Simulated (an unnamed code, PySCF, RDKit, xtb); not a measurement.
# Te2: from the formula to a structure

Given the formula Te2 and nothing else, which arrangement of the atoms is the most stable in the gas at 298.15 K, and what are its properties?

The funnel: GFN2-xTB relaxations, single points with a density functional, relaxations at B3LYP-D3(BJ)/def2-SVP, harmonic vibrations, and a last energy at a higher level. All values are calculated.

3 further runs of the same task are left out: 3 set aside as unsound or not needed.

**1. Candidates**

All bonding patterns within simple valence rules are listed by program: one Lewis structure each, at most two rings and one unusual centre or charged pair. O–O, O–halogen and N–halogen bonds and N–N–N chains are not drawn. That gives 1 candidate.

| label | SMILES | spin |
| --- | --- | --- |
| c325 | [Te]=[Te] | singlet |

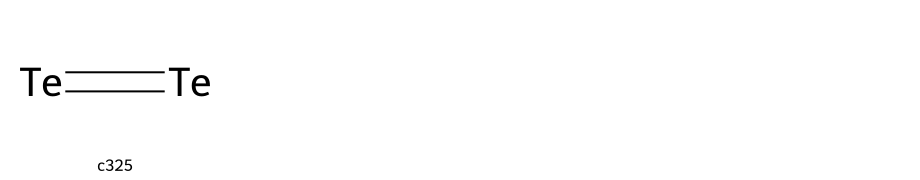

Structural formulas of the candidates.

Candidates are built by distance geometry, with a force field where one applies, in up to four conformers (letters a to d). 2 starts with atoms placed at random are added, to find patterns that the rules miss.

**2. Search with GFN2-xTB**

All 3 starts are relaxed the same way. One of them, c325a (enumerated, embedded by distance geometry and UFF), in full:

Contents of start.xyz:

```xyz
2
c325a
Te    -3.641951    -1.275021     1.694437
Te    -1.154942    -0.845248     1.639069
```

Launch:

```console
$ xtb start.xyz --gfn 2 --opt
```

Log (excerpt; [...] marks lines left out):

```text
* xtb version 6.7.1
[...]
          :  # basis functions                  20          :
[...]
          :  # electrons                        12          :
[...]
          :  Hamiltonian                  GFN2-xTB          :
[...]
          :  net charge                          0          :
          :  unpaired electrons                  0          :
[...]
   *** convergence criteria satisfied after 7 iterations ***
[...]
   *** GEOMETRY OPTIMIZATION CONVERGED AFTER 8 ITERATIONS ***
[...]
   *** convergence criteria satisfied after 3 iterations ***
[...]
         ::                     SUMMARY                     ::
         :::::::::::::::::::::::::::::::::::::::::::::::::::::
         :: total energy              -6.166338513461 Eh    ::
         :: gradient norm              0.000442561111 Eh/a0 ::
         :: HOMO-LUMO gap              0.000000217386 eV    ::
         ::.................................................::
         :: SCC energy                -6.175060097458 Eh    ::
         :: -> isotropic ES            0.000000332287 Eh    ::
         :: -> anisotropic ES          0.000103029325 Eh    ::
         :: -> anisotropic XC         -0.000449116507 Eh    ::
         :: -> dispersion             -0.001336718486 Eh    ::
         :: repulsion energy           0.008721583997 Eh    ::
         :: add. restraining           0.000000000000 Eh    ::
         :: total charge              -0.000000000000 e     ::
         :::::::::::::::::::::::::::::::::::::::::::::::::::::
[...]
         6        1.0000           -0.3164504              -8.6111 (HOMO)
         7        1.0000           -0.3164504              -8.6111 (LUMO)
[...]
     #   Z          covCN         q      C6AA      α(0)
     1  52 Te       0.967     0.000   428.487    38.577
     2  52 Te       0.967    -0.000   428.487    38.577
[...]
     #   Z sym  total        # sym  WBO       # sym  WBO       # sym  WBO
 ---------------------------------------------------------------------------
     1  52 Te   1.546 --     2 Te   1.546
     2  52 Te   1.546 --     1 Te   1.546
 ---------------------------------------------------------------------------
[...]
molecular dipole:
                 x           y           z       tot (Debye)
 q only:       -0.000      -0.000       0.000
   full:       -0.000      -0.000       0.000       0.000
molecular quadrupole (traceless):
[...]
          | TOTAL ENERGY               -6.166338513461 Eh   |
          | GRADIENT NORM               0.000442561111 Eh/α |
          | HOMO-LUMO GAP               0.000000217386 eV   |
           -------------------------------------------------
[...]
```

**3. What the search left**

3 of the 3 relaxations converged; 2 ended on a minimum already found. 1 distinct structure remains:

| label | start | SMILES after | spin | energy (kcal/mol) |
| --- | --- | --- | --- | --- |
| c831 | random and drawn | [Te]=[Te] | singlet | 0.0 |

**4. Second filter: single points**

A choice of the minima (the low ones first, few conformers of a pattern, up to a cap) and the lowest that fell apart get a single point at r2SCAN-D4/def2-SVP on the tight-binding geometry, and one at HF/STO-3G for comparison. The lowest singlets are also tried as triplets at the same geometry (label ending in t). The first, c831:

Contents of input.yaml:

```yaml
crystal:
  periodic: [false, false, false]
  atoms:
    - {symbol: Te, position_ang: [0.872495, -0.310425, 0.251610]}
    - {symbol: Te, position_ang: [-1.534325, 0.609425, -0.109750]}
basis:
  gaussian:
    orbitals: def2-SVP
scf:
  lower_state_search: "off"
hamiltonian:
  xc: {name: r2SCAN}
  dispersion: d4
```

Launch:

```console
$ dft run input.yaml --threads 1 --pin off --max-ram 2610MiB --events-out events.jsonl --progress --plain --runs-dir runs
```

Log (excerpt; [...] marks lines left out):

```text
Warning: RAYON_NUM_THREADS=1 ignored (pool sized by the plan → 1); use --threads N
Functional definition: r2SCAN
  name "r2SCAN"
[...]
640 factors; their error is unknown
[...]
mean field -14591.76027302 eV, -536.2372993831 hartree, gradient 2.0e-6 eV, S^2 0.000000; 0 other end points of the search recorded, 0 dependent functions left out
reference -14591.76027912 eV, -536.2372996074 hartree; 24, 24 occupied and 28, 28 virtual orbitals, 640 factors
Total energy: -14591.77049335 eV, -536.2376749735 hartree
Checks for a lower state left out: stability, starts, cluster_reference, orbital_swaps, neighbouring_geometries, increment
```

Run time: 5.4 s. Hardware: 1 thread of AMD EPYC (Zen 3), shared host.

Relative energies in kcal/mol, each column from its lowest structure that stays in one piece:

| label | SMILES | spin | GFN2-xTB | HF/STO-3G | r2SCAN-D4/def2-SVP |
| --- | --- | --- | --- | --- | --- |
| c831t | [Te]=[Te] | triplet | – | – | 0.0 |
| c831 | [Te]=[Te] | singlet | 0.0 | 0.0 | 21.2 |

**5. Relaxing the best candidates**

2 candidates are relaxed at B3LYP-D3(BJ)/def2-SVP (chosen among the lowest in one piece, with other spins of them). The first, c831t:

Contents of input.yaml:

```yaml
basis:
  gaussian:
    orbitals: def2-SVP
crystal:
  periodic: [false, false, false]
  atoms:
    - {symbol: Te, position_ang: [0.872495, -0.310425, 0.251610]}
    - {symbol: Te, position_ang: [-1.534325, 0.609425, -0.109750]}
magnetization:
  spin_polarized: true
  initial_magnetization: 2
hamiltonian:
  xc: {name: B3LYP}
  dispersion: d3bj
relax:
  f_tol: 0.003
```

Launch:

```console
$ dft run input.yaml --threads 1 --pin off --max-ram 2610MiB --events-out events.jsonl --progress --plain --runs-dir runs
```

Log (excerpt; [...] marks lines left out):

```text
Warning: RAYON_NUM_THREADS=1 ignored (pool sized by the plan → 1); use --threads N
[...]
Functional definition: B3LYP
  name "B3LYP"
[...]
756 factors; integrals over basis functions are off by at most 9.5e-5 eV
[...]
mean field -14591.73852563 eV, -536.2365001811 hartree, gradient 2.7e-5 eV, S^2 2.003936; 1 other end points of the search recorded, 0 dependent functions left out
[...]
reference -14591.73870394 eV, -536.2365067341 hartree; 25, 23 occupied and 27, 29 virtual orbitals, 756 factors
relax step   1: F+E_penalty+E_count = -14591.85964457 eV  Δ(F+E_penalty+E_count) = +0.000e0 eV  max|allowed force component| = 7.716e-2 eV/Å  Δτ_max = 0.0000 Å  (34 SCF iters, accepted)
[...]
relax step   2: F+E_penalty+E_count = -14591.85957881 eV  Δ(F+E_penalty+E_count) = +6.576e-5 eV  max|allowed force component| = 8.846e-2 eV/Å  Δτ_max = 0.0061 Å  (34 SCF iters, rejected (line search))
[...]
relax step   3: F+E_penalty+E_count = -14591.85988558 eV  Δ(F+E_penalty+E_count) = -2.410e-4 eV  max|allowed force component| = 9.939e-4 eV/Å  Δτ_max = 0.0028 Å  (26 SCF iters, accepted)
756 factors; integrals over basis functions are off by at most 9.4e-5 eV
mean field -14591.73873094 eV, -536.2365077265 hartree, gradient 1.6e-5 eV, S^2 2.003939; 2 other end points of the search recorded, 0 dependent functions left out
[...]
reference -14591.73890918 eV, -536.2365142764 hartree; 25, 23 occupied and 27, 29 virtual orbitals, 756 factors
Total energy: -14591.86006381 eV, -536.2409666272 hartree
Atom 0 at     0.869866    -0.309420     0.251215 Å, force    -0.000994     0.000380    -0.000149 eV/Å
Atom 1 at    -1.531696     0.608420    -0.109355 Å, force     0.000994    -0.000380     0.000149 eV/Å
Dipole moment:    -0.000000     0.000000     0.000000 e Å
```

Run time: 29 s. Hardware: 1 thread of AMD EPYC (Zen 3), shared host.

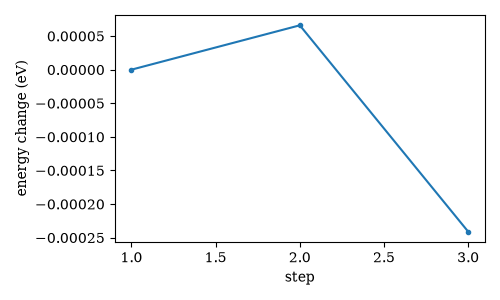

Energy along the run, all evaluated steps.

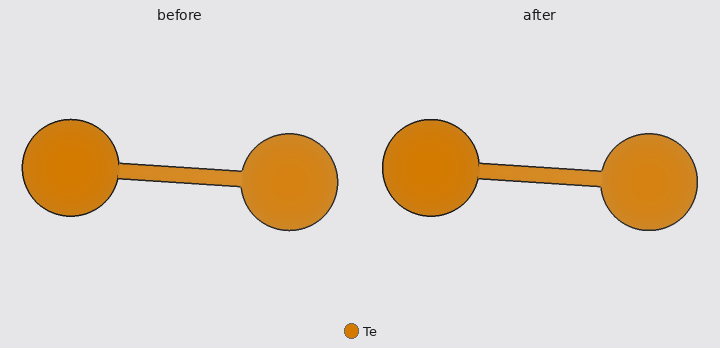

Before and after, at one scale.

After the run. Bond lengths: Te1–Te2 2.596 Å.

**6. Ranking at B3LYP-D3(BJ)/def2-SVP**

| label | spin | r2SCAN-D4/def2-SVP (kcal/mol) | B3LYP-D3(BJ)/def2-SVP, relaxed (kcal/mol) | time |
| --- | --- | --- | --- | --- |
| c831t | triplet | 0.0 | 0.0 | 29 s |
| c831 | singlet | 21.2 | 17.8 | 14 s |

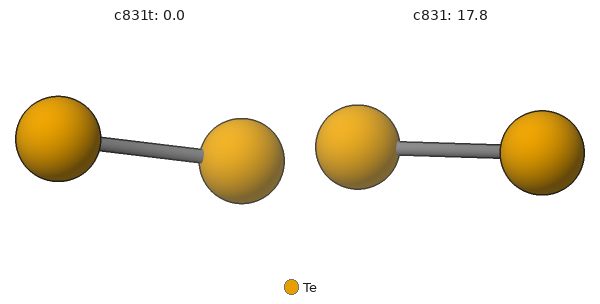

The relaxed structures, with energies at B3LYP-D3(BJ)/def2-SVP in kcal/mol.

**7. Harmonic analysis of the finalists**

The lowest few in one piece go on as finalists. Harmonic vibrations at B3LYP-D3(BJ)/def2-SVP test each finalist and give the zero-point energy and the thermal terms. The first, c831t:

Contents of input.yaml:

```yaml
crystal:
  periodic: [false, false, false]
  atoms:
    - {symbol: Te, position_ang: [0.000000, 0.000000, -1.298070]}
    - {symbol: Te, position_ang: [0.000000, 0.000000, 1.298070]}
basis:
  gaussian: {orbitals: def2-SVP}
magnetization: {spin_polarized: true, initial_magnetization: 2}
hamiltonian: {xc: {name: B3LYP}, dispersion: d3bj}
scf: {lower_state_search: off}
phonons: {}
```

Launch:

```console
$ dft run input.yaml --threads 1 --pin off --max-ram 2610MiB --events-out events.jsonl --progress --plain --runs-dir runs
```

Log (excerpt; [...] marks lines left out):

```text
Warning: RAYON_NUM_THREADS=1 ignored (pool sized by the plan → 1); use --threads N
Functional definition: B3LYP
  name "B3LYP"
[...]
756 factors; integrals over basis functions are off by at most 9.4e-5 eV
[...]
mean field -14591.73873095 eV, -536.2365077267 hartree, gradient 2.3e-6 eV, S^2 2.003939; 0 other end points of the search recorded, 0 dependent functions left out
[...]
reference -14591.73890918 eV, -536.2365142766 hartree; 25, 23 occupied and 27, 29 virtual orbitals, 756 factors
[...]
756 factors; integrals over basis functions are off by at most 9.4e-5 eV
mean field -14591.73873096 eV, -536.2365077269 hartree, gradient 2.4e-6 eV, S^2 2.003939; 0 other end points of the search recorded, 0 dependent functions left out
[...]
reference -14591.73890919 eV, -536.2365142768 hartree; 25, 23 occupied and 27, 29 virtual orbitals, 756 factors
[...]
756 factors; integrals over basis functions are off by at most 9.4e-5 eV
[...]
mean field -14591.73867219 eV, -536.2365055674 hartree, gradient 1.7e-6 eV, S^2 2.003940; 0 other end points of the search recorded, 0 dependent functions left out
[...]
reference -14591.73885039 eV, -536.2365121160 hartree; 25, 23 occupied and 27, 29 virtual orbitals, 756 factors
[...]
756 factors; integrals over basis functions are off by at most 9.4e-5 eV
mean field -14591.73869825 eV, -536.2365065250 hartree, gradient 1.7e-6 eV, S^2 2.003937; 0 other end points of the search recorded, 0 dependent functions left out
[...]
reference -14591.73887652 eV, -536.2365130762 hartree; 25, 23 occupied and 27, 29 virtual orbitals, 756 factors
Total energy: -14591.86006381 eV, -536.2409666272 hartree
Atom 0 at     0.000000     0.000000    -1.298070 Å, force    -0.000000     0.000000     0.001088 eV/Å
Atom 1 at     0.000000     0.000000     1.298070 Å, force     0.000000    -0.000000    -0.001088 eV/Å
Dipole moment:    -0.000000     0.000000    -0.000000 e Å
Vibrations: 249.86 cm⁻¹, zero-point energy 0.015489 eV
Checks for a lower state left out: stability, starts, cluster_reference, orbital_swaps, neighbouring_geometries, increment
```

Wall time 34 s (1 thread of AMD EPYC (Zen 3), shared host).

**8. Thermal terms of the finalists**

At 298.15 K and 1 atm, ideal gas, rigid rotor and harmonic oscillator:

| label | SMILES | spin | point group | lowest mode (cm⁻¹) | zero-point (kcal/mol) | G − E (kcal/mol) |
| --- | --- | --- | --- | --- | --- | --- |
| c831t | [Te]=[Te] | triplet | D∞h | 250 | 0.4 | -16.4 |
| c831 | [Te]=[Te] | singlet | D∞h | 248 | 0.4 | -15.7 |

**9. Last filter: a higher level**

Single points at CCSD(T)/def2-TZVPP on the refined geometries decide the order.

c831t, CCSD(T)/def2-TZVPP:

Contents of input.yaml:

```yaml
basis:
  gaussian:
    orbitals: def2-TZVPP
crystal:
  periodic: [false, false, false]
  atoms:
    - symbol: Te
      position_ang: [0.000000, 0.000000, -1.298070]
    - symbol: Te
      position_ang: [0.000000, 0.000000, 1.298070]
magnetization:
  spin_polarized: true
  initial_magnetization: 2
correlation:
  method: ccsd_t
  frozen_orbitals: {Te: 4}
scf:
  omitted_lower_state_checks: [cluster_reference]
```

Launch:

```console
$ dft run input.yaml --threads 1 --pin off --max-ram 2610MiB --events-out events.jsonl --progress --plain --runs-dir runs
```

Log (excerpt; [...] marks lines left out):

```text
Warning: RAYON_NUM_THREADS=1 ignored (pool sized by the plan → 1); use --threads N
Functional definition: HF
  name "HF"
[...]
960 factors; integrals over basis functions are off by at most 7.1e-4 eV
[...]
mean field -14532.12205914 eV, -534.0456354473 hartree, gradient 2.4e-6 eV, S^2 2.038399; 8 other end points of the search recorded, 0 dependent functions left out
8 core orbitals not correlated: weight in the atoms' cores, before any rotation towards them, 1.000 or more for the frozen orbitals, at most 0.000 for the correlated occupied ones
reference -14532.12205914 eV, -534.0456354473 hartree; 17, 15 occupied and 75, 77 virtual orbitals, 960 factors
second order -23.98242878 eV of doubles, -0.00000000 eV of singles
cycle   1  -22.12789233 eV  change     1.9e0 eV  update   1.2e-1
[...]
cycle  10  -22.88661746 eV  change    3.2e-5 eV  update   2.6e-5
perturbative correction -0.64871612 eV, -0.0238398775 hartree
Total energy: -14555.65739272 eV, -534.9105430034 hartree
Checks for a lower state left out: cluster_reference
```

It took 1.8 min on 1 thread of AMD EPYC (Zen 3), shared host; peak memory 0.9 GiB.

**10. c831 at CCSD(T)/def2-TZVPP**

Contents of input.yaml:

```yaml
crystal:
  periodic: [false, false, false]
  atoms:
    - {symbol: Te, position_ang: [0.000000, 0.000000, -1.299860]}
    - {symbol: Te, position_ang: [0.000000, 0.000000, 1.299860]}
basis:
  gaussian:
    orbitals: def2-TZVPP
correlation:
  method: ccsd_t
  frozen_orbitals: {Te: 4}
```

Launch:

```console
$ dft run input.yaml --threads 1 --pin off --max-ram 2610MiB --events-out events.jsonl --progress --plain --runs-dir runs
```

Log (excerpt; [...] marks lines left out):

```text
Warning: RAYON_NUM_THREADS=1 ignored (pool sized by the plan → 1); use --threads N
Functional definition: HF
  name "HF"
[...]
960 factors; integrals over basis functions are off by at most 7.1e-4 eV
[...]
mean field -14530.88349415 eV, -534.0001190233 hartree, gradient 4.2e-6 eV, S^2 0.000000; 2 other end points of the search recorded, 0 dependent functions left out; unrestricted orbitals would lower it
[...]
unrestricted determinant -14531.98123206 eV, -534.0404601476 hartree, S^2 1.0371
8 core orbitals not correlated: weight in the atoms' cores, before any rotation towards them, 1.000 or more for the frozen orbitals, at most 0.000 for the correlated occupied ones
reference -14530.88349415 eV, -534.0001190233 hartree; 16, 16 occupied and 76, 76 virtual orbitals, 960 factors
second order -24.89507511 eV of doubles, -0.00000000 eV of singles
cycle   1  -22.72029897 eV  change     2.2e0 eV  update   1.3e-1
[...]
cycle  11  -23.47869333 eV  change   -2.0e-5 eV  update   4.1e-6
perturbative correction -0.76061675 eV, -0.0279521500 hartree
Total energy: -14555.12280422 eV, -534.8908972385 hartree
```

Wall time 33 s (1 thread of AMD EPYC (Zen 3), shared host); peak memory 0.41 GiB.

For c831 the log finds that unrestricted Hartree-Fock orbitals lie lower, a sign to watch the closed-shell reference there.

**11. Putting it together**

Energies in kcal/mol from c831t; G adds the thermal terms to the CCSD(T)/def2-TZVPP energy. The columns left of the relaxed level are at the tight-binding geometries.

| label | SMILES | spin | r2SCAN-D4/def2-SVP | B3LYP-D3(BJ)/def2-SVP | HF/def2-TZVPP | MP2/def2-TZVPP | CCSD(T)/def2-TZVPP | G | share at equilibrium | T1 |
| --- | --- | --- | --- | --- | --- | --- | --- | --- | --- | --- |
| c831t | [Te]=[Te] | triplet | 0.0 | 0.0 | 0.0 | 0.0 | 0.0 | 0.0 | 100.0 % | 0.039 |
| c831 | [Te]=[Te] | singlet | 21.2 | 17.8 | 28.6 | 7.5 | 12.3 | 13.0 | < 0.1 % | 0.012 |

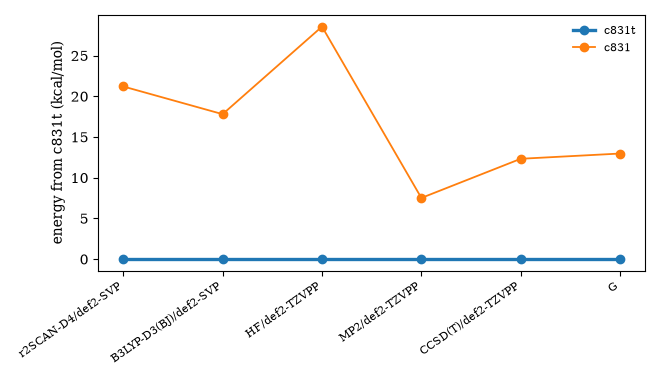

The finalists at each level, measured from c831t.

Lowest found: c831t, `[Te]=[Te]`, a triplet of point group D∞h. Bond lengths: Te1–Te2 2.596 Å.

```xyz
2

Te    0.0000    0.0000   -1.2981
Te    0.0000    0.0000    1.2981
```

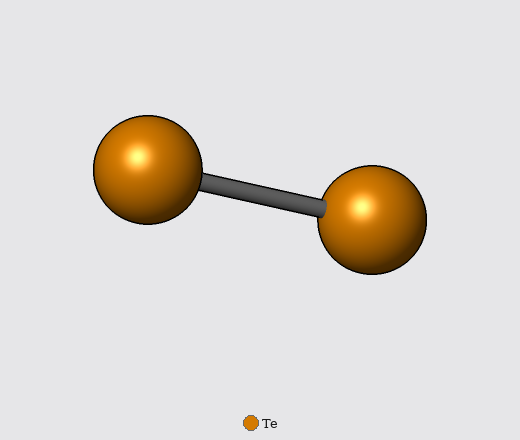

The lowest structure found, seen from a chosen angle (tellurium orange).

**12. Density, orbitals and dipole (PBE0/def2-TZVPD)**

Contents of input.yaml:

```yaml
basis:
  gaussian:
    orbitals: def2-TZVPD
crystal:
  periodic: [false, false, false]
  atoms:
    - symbol: Te
      position_ang: [0.000000, 0.000000, -1.298070]
    - symbol: Te
      position_ang: [0.000000, 0.000000, 1.298070]
magnetization:
  spin_polarized: true
  initial_magnetization: 2
hamiltonian:
  xc: {name: PBE0}
output:
  forces: true
  orbitals: {seedname: orbitals}
```

Launch:

```console
$ dft run input.yaml --threads 1 --pin off --max-ram 2610MiB --events-out events.jsonl --progress --plain --runs-dir runs
```

Log (excerpt; [...] marks lines left out):

```text
Warning: RAYON_NUM_THREADS=1 ignored (pool sized by the plan → 1); use --threads N
Functional definition: PBE0
  name "PBE0"
[...]
954 factors; their error is unknown
[...]
mean field -14588.05240089 eV, -536.1010375956 hartree, gradient 2.5e-5 eV, S^2 2.010464; 1 other end points of the search recorded, 0 dependent functions left out
[...]
reference -14588.05242914 eV, -536.1010386340 hartree; 25, 23 occupied and 93, 95 virtual orbitals, 954 factors
Total energy: -14588.05242914 eV, -536.1010386340 hartree
Atom 0 at     0.000000     0.000000    -1.298070 Å, force    -0.000000    -0.000000     0.806008 eV/Å
Atom 1 at     0.000000     0.000000     1.298070 Å, force     0.000000     0.000000    -0.806008 eV/Å
Dipole moment:    -0.000000     0.000000    -0.000000 e Å
```

Run time: 16 s. Hardware: 1 thread of AMD EPYC (Zen 3), shared host.

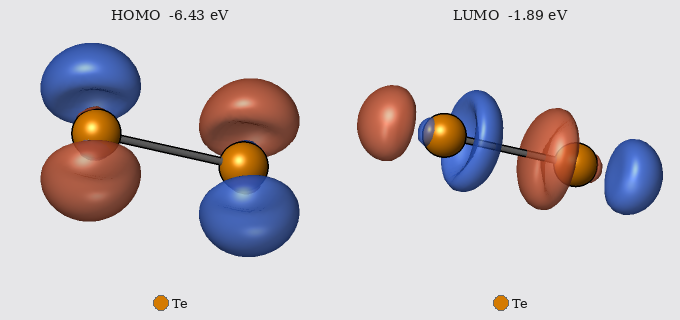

Frontier orbitals of this run (spin up), surfaces at ±0.2 Å^-3/2.

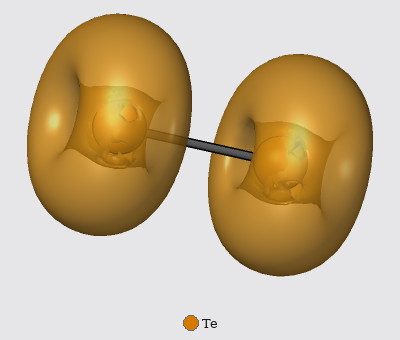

Spin density, surfaces at ±0.03 e/Å³.

**13. Frequencies after a tight-binding relaxation (GFN2-xTB)**

Contents of start.xyz:

```xyz
2
c831t
Te     0.000000     0.000000    -1.298070
Te     0.000000     0.000000     1.298070
```

Launch:

```console
$ xtb start.xyz --gfn 2 --ohess tight --uhf 2
```

Log (excerpt; [...] marks lines left out):

```text
* xtb version 6.7.1
[...]
          :  # basis functions                  20          :
[...]
          :  # electrons                        12          :
[...]
          :  Hamiltonian                  GFN2-xTB          :
[...]
          :  net charge                          0          :
          :  unpaired electrons                  2          :
[...]
   *** convergence criteria satisfied after 7 iterations ***
[...]
   *** GEOMETRY OPTIMIZATION CONVERGED AFTER 4 ITERATIONS ***
[...]
   *** convergence criteria satisfied after 3 iterations ***
[...]
         ::                     SUMMARY                     ::
         :::::::::::::::::::::::::::::::::::::::::::::::::::::
         :: total energy              -6.163703974227 Eh    ::
         :: gradient norm              0.000734530489 Eh/a0 ::
         :: HOMO-LUMO gap              3.725252444833 eV    ::
         ::.................................................::
         :: SCC energy                -6.172565605659 Eh    ::
         :: -> isotropic ES            0.000000369800 Eh    ::
         :: -> anisotropic ES          0.000105454729 Eh    ::
         :: -> anisotropic XC         -0.000454482571 Eh    ::
         :: -> dispersion             -0.001336762654 Eh    ::
         :: repulsion energy           0.008861631432 Eh    ::
         :: add. restraining           0.000000000000 Eh    ::
         :: total charge              -0.000000000000 e     ::
         :::::::::::::::::::::::::::::::::::::::::::::::::::::
[...]
         7        1.0000           -0.3163066              -8.6071 (HOMO)
         8                         -0.1794061              -4.8819 (LUMO)
[...]
     #   Z          covCN         q      C6AA      α(0)
     1  52 Te       0.967    -0.000   428.487    38.577
     2  52 Te       0.967     0.000   428.487    38.577
[...]
molecular dipole:
                 x           y           z       tot (Debye)
 q only:        0.000       0.000       0.000
   full:        0.000       0.000       0.000       0.000
molecular quadrupole (traceless):
[...]
          | TOTAL ENERGY               -6.163703974227 Eh   |
          | TOTAL ENTHALPY             -6.159318217464 Eh   |
          | TOTAL FREE ENERGY          -6.188631610940 Eh   |
          | GRADIENT NORM               0.000734530508 Eh/α |
[...]
```

(Part 1 of 2 ends here.)
